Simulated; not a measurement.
C₂H₇OSi (SMILES [CH2][SiH](C)O) (doublet)

The calculation's input:

```
crystal:
  periodic: [false, false, false]
  atoms:
    - {symbol: C, position_ang: [-1.225541, 1.126386, 0.393531]}
    - {symbol: Si, position_ang: [-0.124217, 0.025240, -0.593754]}
    - {symbol: C, position_ang: [1.412049, -0.364518, 0.388378]}
    - {symbol: O, position_ang: [-0.930288, -1.338792, -1.069598]}
    - {symbol: H, position_ang: [-0.896667, 1.653919, 1.284581]}
    - {symbol: H, position_ang: [-2.252447, 1.334114, 0.105056]}
    - {symbol: H, position_ang: [0.246846, 0.675988, -1.878884]}
    - {symbol: H, position_ang: [1.960428, 0.552946, 0.620935]}
    - {symbol: H, position_ang: [1.170122, -0.858154, 1.333542]}
    - {symbol: H, position_ang: [2.076477, -1.020891, -0.178118]}
    - {symbol: H, position_ang: [-1.371463, -1.843236, -0.384972]}
basis:
  gaussian: {orbitals: def2-TZVPP}
magnetization: {spin_polarized: true, initial_magnetization: 1}
hamiltonian: {xc: pbe0, dispersion: d4}
output: {orbitals: {seedname: orbitals}}
```

Launched as:

```sh
dft run in.yaml --threads 4 --pin off --events-out ev --progress --plain --max-ram 10444MiB
```

Geometry: PBE0-D4/def2-TZVP.

Computed with an electronic-structure code, UKS PBE0-D4/def2-TZVPP.

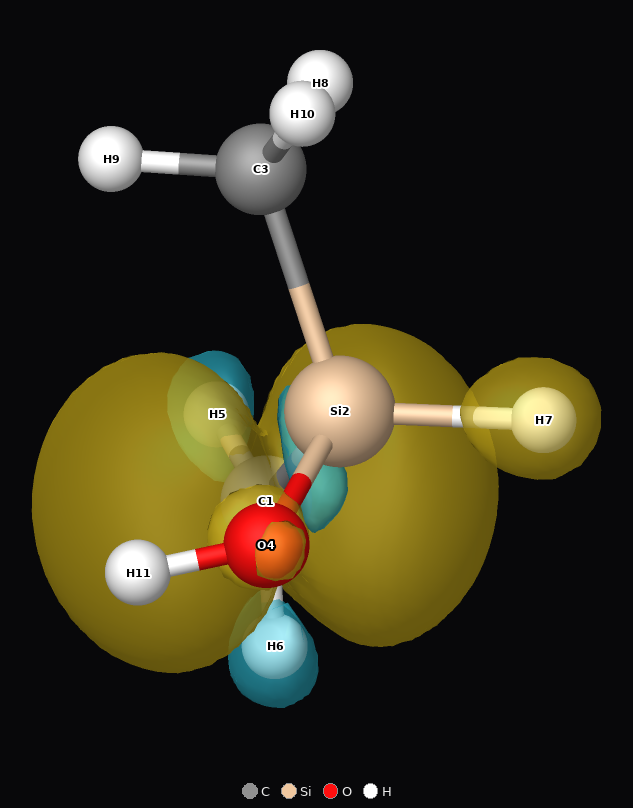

Figure 1. Isosurfaces of the spin density (α minus β) at +0.015 (yellow) and −0.015 e/Å³ (cyan), seen at an oblique angle.

> Describe the spin distribution.

The unpaired spin (1 electron) lies mostly on C1 (about 0.8) and Si2 (about 0.1), in electrons by Hirshfeld's partition.

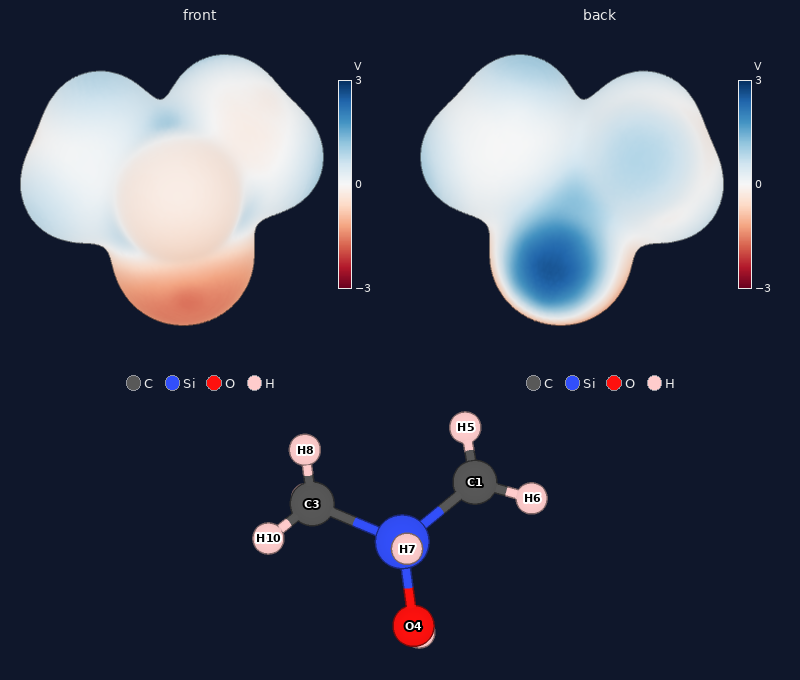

Figure 2. The molecular electrostatic potential painted on the density surface at 0.002 e/bohr³, seen from the front and from behind; red is negative and blue positive. The bare structure is drawn below in the same view.

> Describe the electrostatic potential map.

The most negative region (about −1.5 V) lies over O4, the most positive (about +2.5 V) over H11. O4 is a likely acceptor of a hydrogen bond.

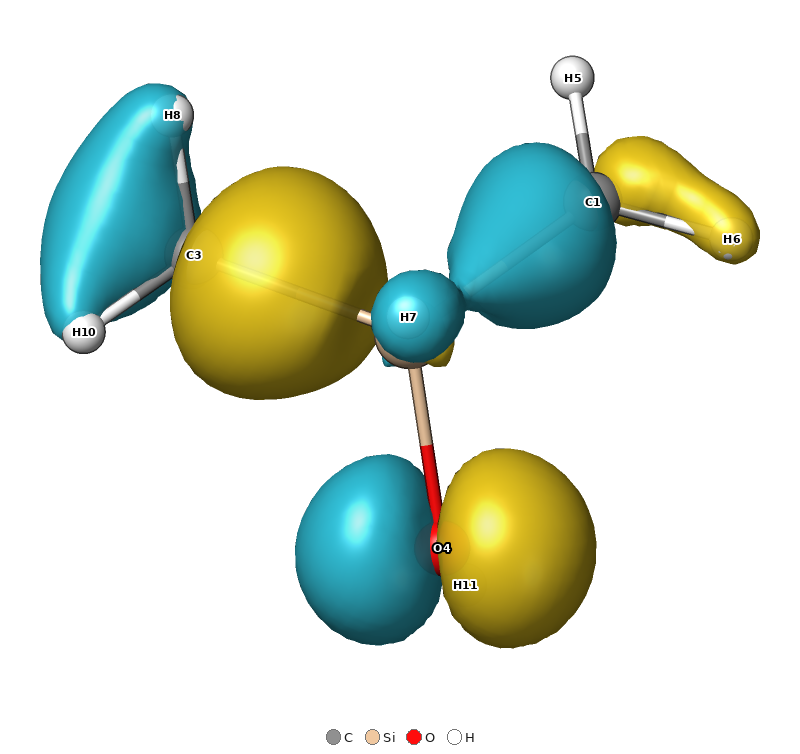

Figure 3. The HOMO (β) at ±0.15 Å⁻³ᐟ² (yellow and cyan are the two phases), seen at a tilt.

> What is the character of this orbital?

By Hirshfeld shares it lies mainly on O4 (about 30 %), C3 (about 25 %), Si2 (about 15 %) and C1 (about 10 %). Its energy is −8.35 eV.

Time and hardware: the PBE0-D4/def2-TZVPP single point behind this (11 atoms in its input) took 4.2 s (wall time) on 4 threads of Arm Neoverse V1. The host was shared, so the time is rough. The program was a development build.
